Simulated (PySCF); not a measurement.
# NMR shielding calculation, with input and output: C$_{2}$H$_{9}$ClOSi$_{2}$

- system: C$_{2}$H$_{9}$ClOSi$_{2}$, SMILES C[SiH2]O[SiH2]CCl
- method: GIAO revPBE/pcSseg-1 NMR shielding, non-relativistic, gas phase (PySCF 2.14.0)

Some settings of this run were made unusual or wrong on purpose. The geometry comes from this level: GFN2-xTB. Figures and captions count atoms from 1; the log counts them from 0 in places.

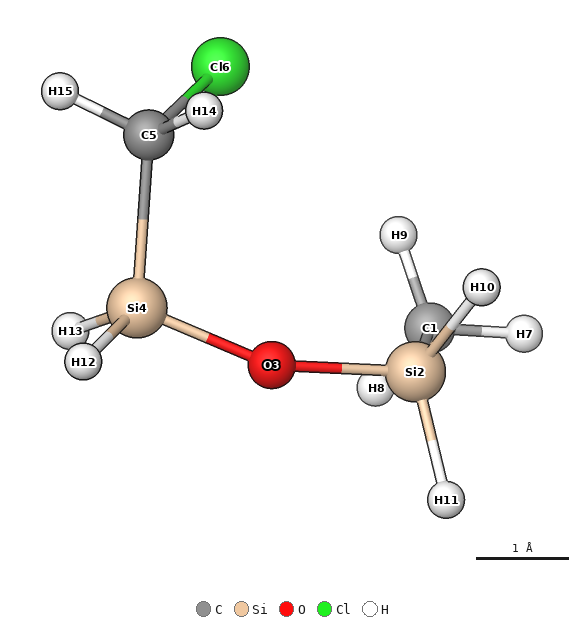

*The structure as given in the input (ball-and-stick view, seen at a tilt; atoms are numbered from 1 in the order of the input).*

What the run reported:

| quantity | value |
| --- | --- |
| outcome | converged |
| total energy | −1195.746582 hartree |
| HOMO | −6.55 eV |
| LUMO | −0.57 eV |
| dipole moment | 0.71 D |
| isotropic shielding, C | 147.5 to 183.6 ppm |
| isotropic shielding, Si | 357.2 to 370.9 ppm |
| isotropic shielding, O | 306.6 ppm |
| isotropic shielding, Cl | 905.0 ppm |
| isotropic shielding, H | 26.3 to 31.9 ppm |
| hardware | 1 CPU thread, shared host |
| wall time | 27 s |
| peak memory | 0.87 GiB |

What went wrong:

Some settings of this run were drawn to be unusual or wrong; see grid = 0. It converged; results that depend on the unusual settings are not reference values.

The input:
```
{"job": {"kind": "nmr", "xc": "revPBE", "basis": "pcSseg-1", "pop": true, "scf": {"guess": "1e", "max_cycle": 79}, "grid": 0}, "charge": 0, "multiplicity": 1}
C      2.343766     0.298480     0.129117
Si     1.250160    -1.196196    -0.263695
O     -0.194628    -0.686401    -0.846083
Si    -1.530868     0.205477    -0.909081
C     -2.173173     0.518226     0.866014
Cl    -0.960851     1.436600     1.794906
H      3.318334    -0.009619     0.495671
H      2.503899     0.915272    -0.751823
H      1.886754     0.927820     0.888862
H      0.954358    -1.986801     0.933116
H      1.765090    -2.008464    -1.366237
H     -2.517574    -0.602117    -1.620703
H     -1.216259     1.490923    -1.523751
H     -2.347459    -0.403580     1.417339
H     -3.085964     1.108369     0.885469
```

The first line tells a small driver script what to run in PySCF; the rest is the geometry in Å.

Command:
```bash
OMP_NUM_THREADS=1 python <driver script> task.json out
```

The program's output:
```
final grid: 13712 points
cycle   1  E = -820.0950901518  dE =  1.919e+02  |g| = 3.230e+01  |ddm| = 1.187e+02
cycle   2  E = -994.5982528777  dE = -1.745e+02  |g| = 3.123e+01  |ddm| = 1.189e+02
cycle   3  E = -1097.7034847947  dE = -1.031e+02  |g| = 1.473e+01  |ddm| = 2.847e+01
cycle   4  E = -1128.3657268935  dE = -3.066e+01  |g| = 1.260e+01  |ddm| = 2.655e+01
cycle   5  E = -1165.2085593755  dE = -3.684e+01  |g| = 7.479e+00  |ddm| = 2.973e+01
cycle   6  E = -1165.4201698618  dE = -2.116e-01  |g| = 8.014e+00  |ddm| = 2.696e+01
cycle   7  E = -1183.4409254189  dE = -1.802e+01  |g| = 5.673e+00  |ddm| = 1.509e+01
cycle   8  E = -1179.7863643550  dE =  3.655e+00  |g| = 4.801e+00  |ddm| = 1.734e+01
cycle   9  E = -1191.7784808887  dE = -1.199e+01  |g| = 2.821e+00  |ddm| = 1.604e+01
cycle  10  E = -1195.3732187132  dE = -3.595e+00  |g| = 1.165e+00  |ddm| = 6.366e+00
cycle  11  E = -1195.5001509705  dE = -1.269e-01  |g| = 1.071e+00  |ddm| = 2.012e+00
cycle  12  E = -1195.7391209618  dE = -2.390e-01  |g| = 1.524e-01  |ddm| = 8.473e-01
cycle  13  E = -1195.7443281950  dE = -5.207e-03  |g| = 8.155e-02  |ddm| = 2.511e-01
cycle  14  E = -1195.7462344285  dE = -1.906e-03  |g| = 3.636e-02  |ddm| = 1.206e-01
cycle  15  E = -1195.7465409867  dE = -3.066e-04  |g| = 1.225e-02  |ddm| = 4.279e-02
cycle  16  E = -1195.7465756622  dE = -3.468e-05  |g| = 4.532e-03  |ddm| = 1.758e-02
cycle  17  E = -1195.7465817657  dE = -6.104e-06  |g| = 5.327e-04  |ddm| = 7.050e-03
cycle  18  E = -1195.7465818278  dE = -6.201e-08  |g| = 1.719e-04  |ddm| = 8.327e-04
cycle  19  E = -1195.7465818352  dE = -7.436e-09  |g| = 4.964e-05  |ddm| = 2.504e-04
cycle  20  E = -1195.7465818357  dE = -5.375e-10  |g| = 1.336e-05  |ddm| = 6.235e-05
converged SCF energy = -1195.7465818357

GIAO shielding tensors (ppm)
atom      isotropic    diamagn.    paramagn.     s11        s22        s33       span
  0 C      183.633     254.091     -70.459    171.984    187.096    191.818     19.834
  1 Si     357.244     880.696    -523.452    303.035    362.017    406.679    103.644
  2 O      306.610     398.670     -92.059    233.127    338.484    348.220    115.093
  3 Si     370.949     880.581    -509.632    334.612    361.297    416.938     82.327
  4 C      147.501     253.958    -106.457    128.327    137.564    176.611     48.284
  5 Cl     905.036    1149.340    -244.304    782.088    852.294   1080.726    298.638
  6 H       31.885      28.740       3.145     27.968     28.253     39.433     11.465
  7 H       31.187      31.217      -0.031     27.640     28.920     37.000      9.359
  8 H       30.556      32.837      -2.281     25.234     29.483     36.951     11.717
  9 H       26.320      30.340      -4.020     22.903     25.023     31.032      8.129
 10 H       26.367      28.864      -2.497     22.363     24.987     31.752      9.389
 11 H       26.430      28.801      -2.371     22.570     24.738     31.981      9.411
 12 H       26.610      30.012      -3.402     23.126     24.880     31.824      8.698
 13 H       28.509      31.210      -2.701     23.744     26.490     35.293     11.549
 14 H       28.919      29.157      -0.238     22.906     27.586     36.265     13.359
```

Hardware used: one thread of Arm Neoverse V1. The machine was shared with other jobs.
